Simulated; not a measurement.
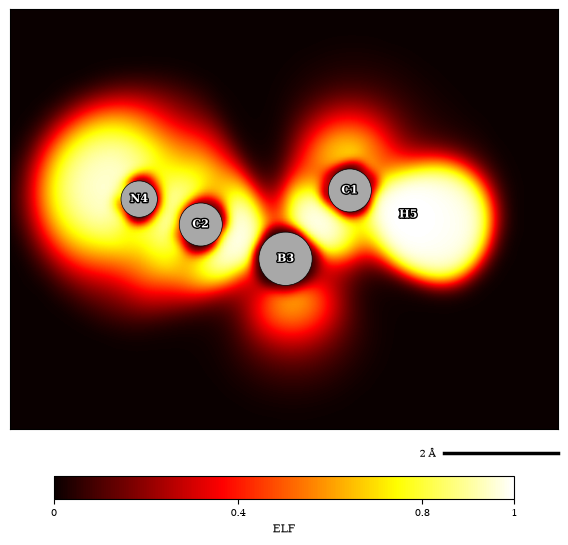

The picture shows: C2H5BN (SMILES C[BH2-]C#N) (charge −1). ELF on the plane of atoms B3, C1 and H5. Grey discs cover the atomic cores.

Geometry: B3LYP-D3(BJ)/def2-SVPD.

The calculation used isolated molecule in a Gaussian basis; Kohn-Sham density functional theory, functional PBE0.

Input file:

```
basis:
  gaussian:
    orbitals: def2-TZVPD
crystal:
  periodic: [false, false, false]
  atoms:
    - {symbol: C, position_ang: [-0.096021, 3.637923, -0.834492]}
    - {symbol: C, position_ang: [0.909228, 1.190742, -1.247698]}
    - {symbol: B, position_ang: [-0.065086, 2.324152, -1.820916]}
    - {symbol: N, position_ang: [1.621133, 0.369274, -0.823676]}
    - {symbol: H, position_ang: [-0.770486, 4.415346, -1.237312]}
    - {symbol: H, position_ang: [0.899448, 4.105008, -0.718360]}
    - {symbol: H, position_ang: [-0.455548, 3.396430, 0.182874]}
    - {symbol: H, position_ang: [-1.192209, 1.821004, -1.930979]}
    - {symbol: H, position_ang: [0.342596, 2.623864, -2.952131]}
hamiltonian:
  xc: pbe0
total_charge: -1
output: {forces: true, orbitals: {seedname: orbitals}}
```

Run with:

```sh
dft run input.yaml --threads 2 --pin off --max-ram 4350MiB --events-out events.jsonl --progress --plain --runs-dir runs
```

### What do the fields say about this system?

- The section cuts through C, B, N and H sites.
- C–N (1.17 Å): the ELF peaks at about 0.85 between the atoms; a short, multiple covalent bond.
- C–B (1.60 Å): the ELF peaks at about 0.95 between the atoms; a covalent bond.
- C–H (1.11 Å): the ELF climbs to about 1 towards the hydrogen, as it does in any bond to H; a covalent bond by its length.
- C–B (1.64 Å): the ELF peaks at about 0.95 between the atoms; a covalent bond.
- The ELF also peaks beside N4, away from the bonds: lone-pair regions.

Run time: the run behind this (9 atoms in its input) needed 3.9 s of wall time on 2 threads of Intel Xeon Platinum 8259CL (Skylake/Cascade Lake). The host was shared, and the program was a development build.
